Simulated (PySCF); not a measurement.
## Run report: C5H7ClFN, NMR shielding calculation

The run: NMR shielding calculation of C5H7ClFN, SMILES C[C@H](C#N)[C@H](Cl)CF. Method and program: GIAO KT2/pcSseg-1 NMR shielding, non-relativistic, IEF-PCM dichloromethane (PySCF 2.14.0).

The geometry comes from this level: GFN2-xTB. Figures and captions count atoms from 1; the log counts them from 0 in places.

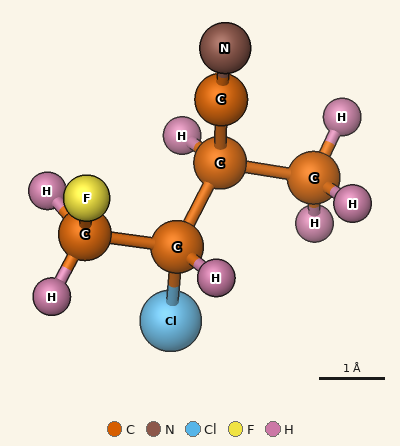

The input geometry (ball-and-stick view, seen at a tilt).

## Input
```
{"job": {"xc": "KT2", "basis": "pcSseg-1", "solvent": "dichloromethane", "kind": "nmr", "pop": false}, "charge": 0, "multiplicity": 1}
C     -1.896471    -0.444913     0.121362
C     -0.529518     0.188606     0.404283
C     -0.573051     1.575430    -0.016359
N     -0.666548     2.667923    -0.334119
C      0.605062    -0.552314    -0.314844
Cl     0.696430    -2.230259     0.303831
C      1.979875     0.077264    -0.101999
F      2.102534     1.208882    -0.859961
H     -2.114170    -0.418755    -0.944313
H     -1.902823    -1.478289     0.457861
H     -2.676225     0.101309     0.646442
H     -0.334237     0.172125     1.484225
H      0.397553    -0.617025    -1.387263
H      2.135393     0.364934     0.943369
H      2.771784    -0.606928    -0.424429
```

The first line tells a small driver script what to run in PySCF; the rest is the geometry in Å.

Hardware: 1 CPU thread, shared host.

Run as:
```bash
OMP_NUM_THREADS=1 python <driver script> task.json out
```

## What the program printed
```
coarse grid: 13544 points
cycle   1  E = -818.3364932556  dE =  8.188e-01  |g| = 7.464e-01  |ddm| = 3.511e+00
cycle   2  E = -818.0293986483  dE =  3.071e-01  |g| = 1.450e+00  |ddm| = 1.924e+00
cycle   3  E = -818.4147228517  dE = -3.853e-01  |g| = 3.251e-01  |ddm| = 1.408e+00
cycle   4  E = -818.4378526609  dE = -2.313e-02  |g| = 1.012e-01  |ddm| = 2.880e-01
cycle   5  E = -818.4397540882  dE = -1.901e-03  |g| = 2.952e-02  |ddm| = 9.532e-02
cycle   6  E = -818.4399200791  dE = -1.660e-04  |g| = 7.211e-03  |ddm| = 2.678e-02
cycle   7  E = -818.4399317258  dE = -1.165e-05  |g| = 2.133e-03  |ddm| = 8.203e-03
cycle   8  E = -818.4399327803  dE = -1.055e-06  |g| = 4.754e-04  |ddm| = 2.305e-03
final grid: 127992 points
cycle   9  E = -818.4862769637  dE = -2.468e-04  |g| = 3.170e-02  |ddm| = 6.533e-02
cycle  10  E = -818.4859444772  dE =  3.325e-04  |g| = 5.200e-02  |ddm| = 6.477e-02
cycle  11  E = -818.4864341357  dE = -4.897e-04  |g| = 5.481e-03  |ddm| = 4.450e-02
cycle  12  E = -818.4864391602  dE = -5.024e-06  |g| = 1.927e-03  |ddm| = 6.156e-03
cycle  13  E = -818.4864397989  dE = -6.387e-07  |g| = 1.051e-03  |ddm| = 2.063e-03
cycle  14  E = -818.4864400517  dE = -2.528e-07  |g| = 8.143e-05  |ddm| = 8.072e-04
cycle  15  E = -818.4864400530  dE = -1.319e-09  |g| = 3.162e-05  |ddm| = 9.218e-05
cycle  16  E = -818.4864400532  dE = -2.440e-10  |g| = 6.386e-06  |ddm| = 3.199e-05
```

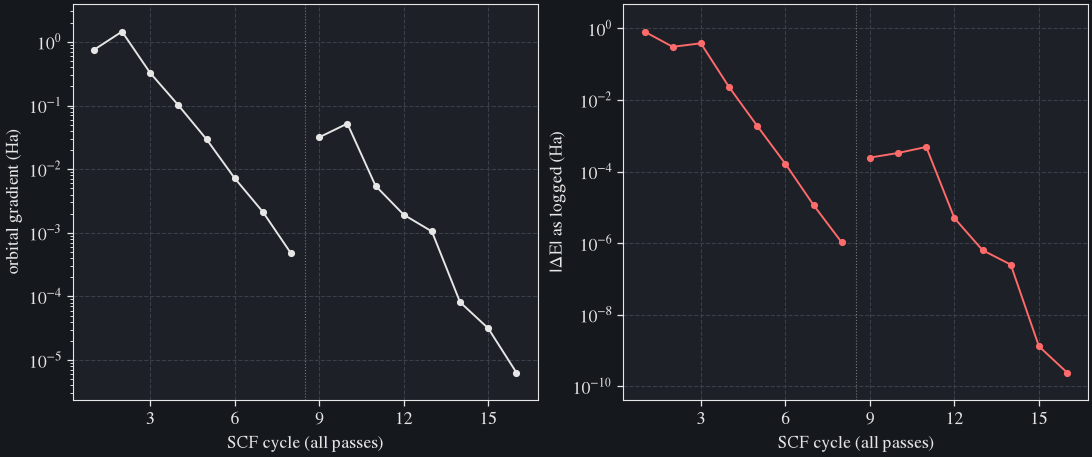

Convergence of the self-consistent field: orbital gradient and size of the energy change against the SCF cycle. The dotted line marks the change from a coarse to the final integration grid. The first 8 cycles use a coarse grid, the final grid takes over at cycle 9, and the field converges after 16 cycles in all.

```
converged SCF energy = -818.4864400532

GIAO shielding tensors (ppm)
atom      isotropic    diamagn.    paramagn.     s11        s22        s33       span
  0 C      164.551     245.312     -80.761    151.054    155.847    186.752     35.699
  1 C      151.409     249.991     -98.582    142.810    144.884    166.533     23.723
  2 C       69.648     260.665    -191.017    -47.056    -35.484    291.482    338.538
  3 N       -1.686     343.894    -345.580   -152.513   -138.782    286.238    438.752
  4 C      118.111     249.094    -130.983     91.729    123.215    139.388     47.658
  5 Cl     811.176    1149.488    -338.312    629.010    751.403   1053.116    424.106
  6 C       95.611     241.365    -145.754     61.745     79.809    145.279     83.534
  7 F      383.940     474.285     -90.345    345.256    358.587    447.977    102.721
  8 H       30.262      28.965       1.297     26.890     27.929     35.967      9.076
  9 H       29.545      28.721       0.824     23.639     30.441     34.554     10.916
 10 H       29.885      27.511       2.374     25.553     27.370     36.733     11.180
 11 H       28.880      29.984      -1.103     26.169     27.702     32.770      6.600
 12 H       27.455      30.765      -3.310     23.989     27.245     31.131      7.141
 13 H       26.684      28.392      -1.709     23.202     27.803     29.046      5.844
 14 H       26.356      27.669      -1.313     20.873     28.901     29.296      8.423
```

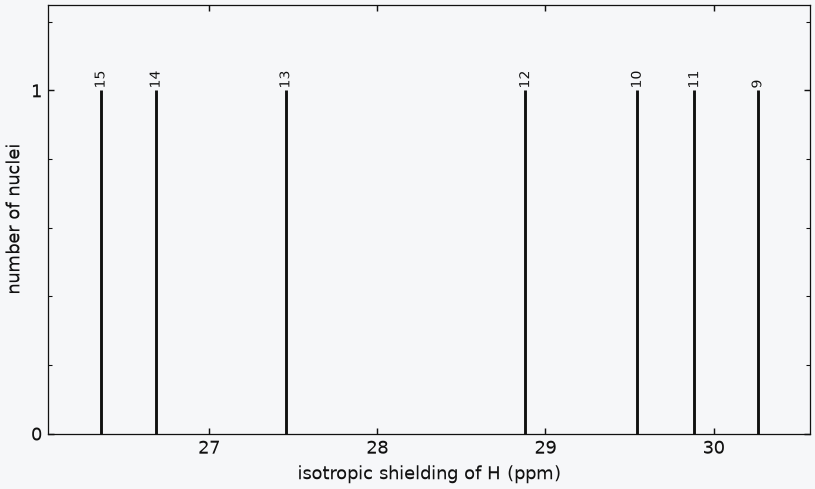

Isotropic shieldings of the hydrogen nuclei in this fixed geometry, labelled by atom number; shielding grows to the right, so chemical shift grows to the left. The least shielded is H15 (26.4 ppm), the most shielded H9 (30.3 ppm).

## Results in brief

- outcome: converged
- total energy: −818.486440 hartree
- HOMO: −7.59 eV
- LUMO: −1.27 eV
- dipole moment: 4.32 D
- isotropic shielding, C: 69.6 to 164.6 ppm
- isotropic shielding, N: −1.7 ppm
- isotropic shielding, Cl: 811.2 ppm
- isotropic shielding, F: 383.9 ppm
- isotropic shielding, H: 26.4 to 30.3 ppm
- wall time: 20 s
- peak memory: 0.82 GiB

Hardware: one thread of Arm Neoverse V2. The machine was shared with other jobs.
